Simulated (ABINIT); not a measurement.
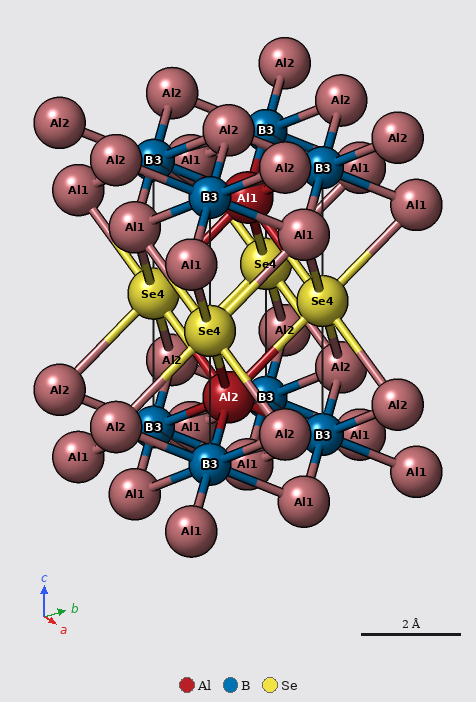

*The structure as given in the input (ball-and-stick view of the cell of the calculation, seen slightly off an axis; neighbours outside the cell are drawn fainter; atoms are numbered from 1 in the order of the input). An atom can appear more than once, as a periodic image.*

Al2BSe: optical-spectrum calculation

The run: optical-spectrum calculation of Al2BSe (P-3m1, 4 atoms in the cell). Method and program: Kohn-Sham DFT of a periodic cell, PBEsol, PseudoDojo NC SR PBEsol v0.4.1 standard (ABINIT 10.8.3).

The structure was built on a prototype by a generator; it need not be a known phase. The run did not end well. The geometry was changed: volume scaled by 0.96.

Input
```
# Datasets
ndtset 3

# Pseudopotentials
pp_dirpath "./"
pseudos "Al.upf, B.upf, Se.upf"

# Structure
acell 3.4959345341 3.4959397285 5.5702457802 Angstrom
rprim
     1.0000000000     0.0000000000     0.0000000000
    -0.5000006680     0.8660250181     0.0000000000
     0.0000000000     0.0000000000     1.0000000000
ntypat 3
znucl 13 5 34
natom 4
typat 1 1 2 3
chkprim 0
chksymtnons 0
tolsym 1.0e-6
xred
   0.3333300000   0.6666700000   0.8322100000
   0.6666700000   0.3333300000   0.1677900000
            0.0            0.0            0.0
            0.0            0.0            1/2

# Plane-wave basis
ecut 1061.244064 eV

# k points
ngkpt 10 10 6
nshiftk 1
shiftk 0.0 0.0 0.5
istwfk *1

# Exchange and correlation
ixc -116133

# Bands and occupations
occopt 3
tsmear 0.05 eV

# SCF cycle
nstep 80

# Output
iomode 3
prteig 0
prtebands 0

# Dataset 1: ground state
nband1 17
tolvrs1 1.0e-12
prtden1 1
prtwf1 0
kptopt1 1

# Dataset 2: empty bands at fixed density
iscf2 -3
getden2 1
nband2 24
nbdbuf2 4
tolwfr2 1.0e-12
nstep2 120
prtden2 0
kptopt2 1

# Dataset 3: wave functions and velocity matrix elements in the full zone
optdriver3 8
wfk_task3 "wfk_optics_fullbz"
getwfk3 2
nband3 20
kptopt3 1
prtevk3 1
inclvkb3 2
```

Command:
```bash
abinit run.abi > log 2>&1
```

Output
```
.Version 10.8.3 of ABINIT
 DATASET    1 : space group P-1 (#  2); Bravais aP (primitive triclinic)
================================================================================
 Values of the parameters that define the memory need for DATASET  1.
     intxc =       0    ionmov =       0      iscf =       7    lmnmax =       6
     lnmax =       6     mgfft =      60  mpssoang =       3    mqgrid =    3001
     natom =       4  nloc_mem =       1    nspden =       1   nspinor =       1
    nsppol =       1      nsym =       2    n1xccc =    2501    ntypat =       3
    occopt =       3   xclevel =       2
       mpw =        4673          nfft =       96000          nkpt =         300
================================================================================
================================================================================

 DATASET    2 : space group P-1 (#  2); Bravais aP (primitive triclinic)
================================================================================
 Values of the parameters that define the memory need for DATASET  2.
     intxc =       0    ionmov =       0      iscf =      -3    lmnmax =       6
     lnmax =       6     mgfft =      60  mpssoang =       3    mqgrid =    3001
     natom =       4  nloc_mem =       1    nspden =       1   nspinor =       1
    nsppol =       1      nsym =       2    n1xccc =    2501    ntypat =       3
    occopt =       3   xclevel =       2
       mpw =        4673          nfft =       96000          nkpt =         300
================================================================================
================================================================================

 DATASET    3 : space group P-1 (#  2); Bravais aP (primitive triclinic)
================================================================================
 Values of the parameters that define the memory need for DATASET  3.
     intxc =       0    ionmov =       0      iscf =       7    lmnmax =       6
     lnmax =       6     mgfft =      60  mpssoang =       3    mqgrid =    3001
     natom =       4  nloc_mem =       1    nspden =       1   nspinor =       1
    nsppol =       1      nsym =       2    n1xccc =    2501    ntypat =       3
    occopt =       3   xclevel =       2
       mpw =        4673          nfft =       96000          nkpt =         300
================================================================================
================================================================================

--------------------------------------------------------------------------------
------------- Echo of variables that govern the present computation ------------
--------------------------------------------------------------------------------
 -outvars: echo values of preprocessed input variables --------
            acell      6.6063588236E+00  6.6063686395E+00  1.0526238979E+01 Bohr
              amu      2.69815390E+01  1.08110000E+01  7.89600000E+01
          chkprim           0
      chksymtnons           0
             ecut      3.90000000E+01 Hartree
           getden1          0
           getden2          1
           getden3          0
           getwfk1          0
           getwfk2          0
           getwfk3          2
             iscf1          7
             iscf2         -3
             iscf3          7
              ixc     -116133
           jdtset        1    2    3
                       outvar_i_n : Printing only first  50 k-points.
         kptrlatt       10    0    0      0   10    0      0    0    6
          kptrlen      6.31574339E+01
            natom           4
            nband1         17
            nband2         24
            nband3         20
           nbdbuf1          0
           nbdbuf2          4
           nbdbuf3          0
           ndtset           3
            ngfft          40      40      60
             nkpt         300
            nstep1         80
            nstep2        120
            nstep3         80
             nsym           2
           ntypat           3
                       prtocc : prtvol=0, do not print more k-points.
                       prtocc : prtvol=0, do not print more k-points.
                       prtocc : prtvol=0, do not print more k-points.
           occopt           3
        optdriver1          0
        optdriver2          0
        optdriver3          8
           prtden1          1
           prtden2          0
           prtden3          1
        prtebands           0
           prteig           0
           prtevk1          0
           prtevk2          0
           prtevk3          1
            prtwf1          0
            prtwf2          1
            prtwf3          1
            rprim      1.0000000000E+00  0.0000000000E+00  0.0000000000E+00
                      -5.0000066800E-01  8.6602501810E-01  0.0000000000E+00
                       0.0000000000E+00  0.0000000000E+00  1.0000000000E+00
           shiftk      0.00000000E+00  0.00000000E+00  5.00000000E-01
          spgroup           2
           tolsym      1.00000000E-06
           tolvrs1     1.00000000E-12
           tolvrs2     0.00000000E+00
           tolvrs3     0.00000000E+00
           tolwfr1     0.00000000E+00
           tolwfr2     1.00000000E-12
           tolwfr3     0.00000000E+00
           tsmear      1.83746611E-03 Hartree
            typat      1  1  2  3
         wfk_task1          0
         wfk_task2          0
         wfk_task3          7
                       outvars : Printing only first  50 k-points.
           xangst     -2.0768014271E-05  2.0183909363E+00  4.6356142407E+00
                       1.7479831026E+00  1.0091803303E+00  9.3463153946E-01
                       0.0000000000E+00  0.0000000000E+00  0.0000000000E+00
                       0.0000000000E+00  0.0000000000E+00  2.7851228901E+00
            xcart     -3.9245859152E-05  3.8142060847E+00  8.7600413404E+00
                       3.3032093366E+00  1.9070744359E+00  1.7661976382E+00
                       0.0000000000E+00  0.0000000000E+00  0.0000000000E+00
                       0.0000000000E+00  0.0000000000E+00  5.2631194893E+00
             xred      3.3333000000E-01  6.6667000000E-01  8.3221000000E-01
                       6.6667000000E-01  3.3333000000E-01  1.6779000000E-01
                       0.0000000000E+00  0.0000000000E+00  0.0000000000E+00
                       0.0000000000E+00  0.0000000000E+00  5.0000000000E-01
            znucl       13.00000    5.00000   34.00000

================================================================================

 chkinp: Checking input parameters for consistency, jdtset=   1.

 chkinp: Checking input parameters for consistency, jdtset=   2.

 chkinp: Checking input parameters for consistency, jdtset=   3.

================================================================================
== DATASET  1 ==================================================================

--- !DatasetInfo
iteration_state: {dtset: 1, }
dimensions: {natom: 4, nkpt: 300, mband: 17, nsppol: 1, nspinor: 1, nspden: 1, mpw: 4673, }
cutoff_energies: {ecut:  39.0, pawecutdg:  -1.0, }
electrons: {nelect:   2.50000000E+01, charge:   0.00000000E+00, occopt:   3.00000000E+00, tsmear:   1.83746611E-03, }
meta: {optdriver: 0, ionmov: 0, optcell: 0, iscf: 7, paral_kgb: 0, }
...

 Real(R)+Recip(G) space primitive vectors, cartesian coordinates (Bohr,Bohr^-1):
 R(1)=  6.6063588  0.0000000  0.0000000  G(1)=  0.1513693  0.0873933  0.0000000
 R(2)= -3.3031887  5.7212805  0.0000000  G(2)=  0.0000000  0.1747860  0.0000000
 R(3)=  0.0000000  0.0000000 10.5262390  G(3)=  0.0000000  0.0000000  0.0950007
 Unit cell volume ucvol=  3.9785849E+02 bohr^3
 Angles (23,13,12)=  9.00000000E+01  9.00000000E+01  1.20000044E+02 degrees

 getcut: wavevector=  0.0000  0.0000  0.0000  ngfft=  40  40  60
         ecut(hartree)=     39.000   => boxcut(ratio)=   2.02759

--- Pseudopotential description ------------------------------------------------
- pspini: atom type   1  psp file is ./Al.upf
  13.00000   3.00000  180301                  znucl, zion, pspdat
12 -116133 2 -1 1876                          pspcod,pspxc,lmax,lloc,mmax
     nproj     2     2     2

- pspini: atom type   2  psp file is ./B.upf
   5.00000   3.00000  180301                  znucl, zion, pspdat
12 -116133 1 -1 1534                          pspcod,pspxc,lmax,lloc,mmax
     nproj     2     2     0

- pspini: atom type   3  psp file is ./Se.upf
  34.00000  16.00000  180301                  znucl, zion, pspdat
12 -116133 2 -1 1198                          pspcod,pspxc,lmax,lloc,mmax
     nproj     2     2     2

   8.43758726E+02                                ecore*ucvol(ha*bohr**3)
--------------------------------------------------------------------------------

================================================================================

--- !BeginCycle
iteration_state: {dtset: 1, }
solver: {iscf: 7, nstep: 80, nline: 4, wfoptalg: 0, }
tolerances: {tolvrs: 1.00E-12, }
...

     iter   Etot(hartree)      deltaE(h)  residm     vres2
 ETOT  1  -127.11507472685    -1.271E+02 2.602E+00 3.158E+03
 ETOT  2  -128.60583430213    -1.491E+00 8.160E-02 9.051E+02
 ETOT  3  -128.68049424077    -7.466E-02 3.898E-02 8.555E+00
 ETOT  4  -128.68139070480    -8.965E-04 2.992E-02 2.367E+00
 ETOT  5  -128.68173750906    -3.468E-04 1.145E-02 2.998E-02
 ETOT  6  -128.68173973384    -2.225E-06 7.807E-03 1.601E-04
 ETOT  7  -128.68173975343    -1.960E-08 5.101E-03 8.935E-06
 ETOT  8  -128.68173975425    -8.184E-10 1.934E-03 3.244E-07
 ETOT  9  -128.68173975429    -3.993E-11 7.983E-04 1.852E-08
 ETOT 10  -128.68173975430    -4.150E-12 9.596E-04 2.106E-10
 ETOT 11  -128.68173975429     1.734E-12 7.987E-04 2.206E-12
 ETOT 12  -128.68173975429     5.684E-13 9.745E-04 3.107E-14

 At SCF step   12       vres2   =  3.11E-14 < tolvrs=  1.00E-12 =>converged.
```

What the run reported

| quantity | value |
| --- | --- |
| outcome | stopped at the time limit |
| space group (tolerance 0.01 Å) | P-3m1 (164) |
| hardware | 1 thread of Intel Xeon @ 2.50GHz (Skylake/Cascade Lake), 32 GiB of memory available, shared host |
| wall time | 34 min |
| peak memory | 0.45 GiB |

The run was cut off by its time limit, so the output is incomplete.
